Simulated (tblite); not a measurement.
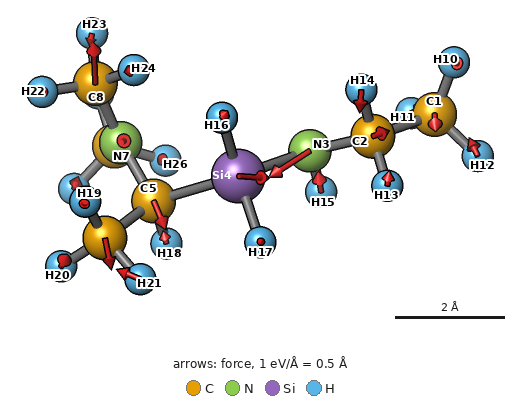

Starting geometry of C₆H₁₈N₂Si with the computed forces as red arrows. A ball-and-stick model, seen from a free direction.

All numbers below come from tblite 0.8.0, GFN2-xTB geometry optimisation, gas phase. 

Q: Is this structure relaxed? If not, where do the atoms go?

A: It isn't relaxed: the largest force vector, on a C atom, is 2.16 eV/Å. The final displacements have little in common with the starting forces (cosine between the two patterns 0.19). After 262 geometry steps the energy has fallen by 27.8 kcal/mol. An H atom moves most after the best rigid fit: 2.91 Å. By element the largest moves are H 2.91 Å, C 1.27 Å, N 0.70 Å, Si 0.53 Å. Among the contacts that change: N–Si 1.789 → 1.709 Å, C–N 1.402 → 1.460 Å, C–N 1.388 → 1.445 Å, H–Si 1.439 → 1.479 Å. Among the angles between lasting bonds that change: C–N–Si 107.4° → 123.9°, C–N–C 121.4° → 111.2°, N–Si–C 111.7° → 104.2°. Among other motions, groups turn about C–C by about 55°, C–Si by about 25°. Cost: 2.4 s on 1 thread of Intel(R) Xeon(R) 6975P-C, on a shared host.
